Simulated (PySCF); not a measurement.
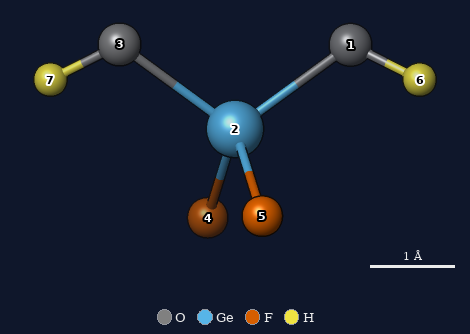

Figure 1. The input geometry (ball-and-stick view, seen on its broad side; atoms are numbered from 1 in the order of the input). Sticks mark near contacts. Bond lengths as drawn: F–Ge 1.72 Å, Ge–O 1.73 Å and H–O 0.96 Å.

## Single-point calculation of GeH$_{2}$O$_{2}$F$_{2}$

GeH$_{2}$O$_{2}$F$_{2}$, SMILES [OH][Ge]([OH])([F])[F], computed with wB97M-V/cc-pVTZ, RKS (PySCF 2.14.0).

The geometry comes from this level: PBE0-D4/def2-TZVP.

### The input (run.py)
```python
from pyscf import gto, dft

system = gto.M(
    atom='''
O       -1.202000       0.550200       0.958800
Ge      -0.006900      -0.013600      -0.161000
O        1.391200      -0.528200       0.722300
F       -0.573400      -1.311100      -1.130200
F        0.347300       1.232700      -1.285900
H       -1.781300       1.218200       0.581300
H        1.886500      -1.216300       0.269100
''',
    spin=0,
    basis='cc-pvtz',
    verbose=3,
    max_memory=1860,
    charge=0,
)

ks = dft.RKS(system, xc='wb97m-v')
ks.nlcgrids.level = 1
ks.grids.level = 4
ks.conv_tol = 1e-10
ks.kernel()
if not ks.converged:
    ks = ks.newton().run(ks.mo_coeff, ks.mo_occ)

etot = ks.e_tot
print('E(%s) = %.9f' % ('WB97M-V', etot))
```

Command:
```bash
OMP_NUM_THREADS=1 python run.py
```

### Output
```
converged SCF energy = -2428.45970573226
E(WB97M-V) = -2428.459705732
```

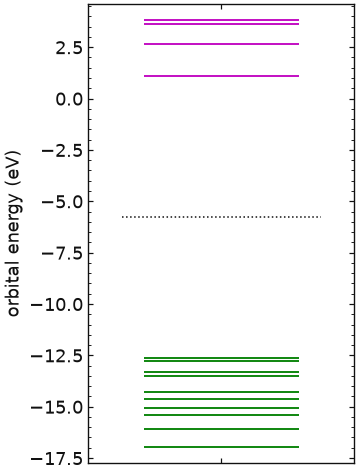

Figure 2. Orbital energies near the frontier; the dotted line parts filled from empty levels, and levels within 0.02 eV of each other stand side by side. Highest filled −12.65 eV, lowest empty 1.10 eV, 13.75 eV apart.

### Key numbers

- outcome: converged
- total energy: −2428.459706 hartree
- basis functions: 191
- HOMO: −12.65 eV
- LUMO: 1.10 eV
- dipole moment: 0.00 D
- hardware: 1 thread of Arm Neoverse V1, 24 GiB of memory available, shared host
- wall time: 5 min
- peak memory: 1.8 GiB
